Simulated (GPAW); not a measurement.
SnGe (honeycomb monolayer), treated twice.

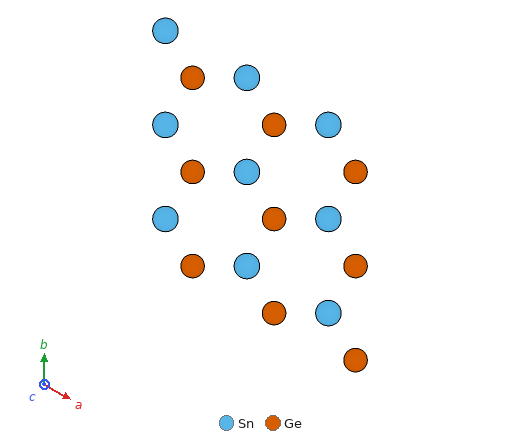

The structure (tin blue, germanium orange). 3×3×1 cells are drawn.

The cell holds 2 atoms: 1 Sn and 1 Ge. Its edges and angles: a = 4.251 Å, b = 4.251 Å, c = 11.400 Å, α = 90.0°, β = 90.0°, γ = 120.0°. Vacuum lies along c.

```xyz
2
Lattice="4.2515 0.0000 0.0000 -2.1257 3.6819 0.0000 0.0000 0.0000 11.4000" Properties=species:S:1:pos:R:3
Sn    0.0000    2.4546    5.3368
Ge    2.1257    1.2273    6.0632
```

The structure was relaxed with LDA. The runs that relaxed it are not among those shown.

The first (GPAW, one-shot HSE06 on LDA, PAW, 6×6×1 mesh, static) moved the gap on the mesh from 0.21 eV to 0.38 eV.

**Question.** What gap does the second give (GPAW, one-shot Hartree-Fock on LDA, PAW, 6×6×1 mesh, static)?

2.58 eV, that is +2.21 eV from the first. Without screening, exchange opens the gap far too much.

Wall times in the study that this comes from, which may hold more runs than are used here (GPAW, SnGe, 2 atoms, cutoff 450 eV), all on 4 MPI ranks of Arm Neoverse V1, shared host:

| run | level | k-mesh | wall time |
| --- | --- | --- | --- |
| SCF | LDA | 9×9×1 | 6.5 s |
| hybrid levels | HSE06 on LDA | 6×6×1 | 3.7 s |
| hybrid levels | Hartree-Fock on LDA | 6×6×1 | 4 s |

Each time is that of one step. Some steps read the files of earlier runs, which need not all be listed here.

[Paths, hosts, dates, memory and timing lines, banners, echoed tables and standing remarks are left out of the program output.]

[Logs are printed without paths, hosts, clocks, repeated set-up lines and the standing remarks that a program may print on its own settings, such as how far it seeks lower states.]

[Runs of the session that timed out or met a known fault of the program may be left out.]

[Hosts, paths, dates, database ids (printed as entryN), source tags and the programs' standing remarks are cut or masked in the printed files.]
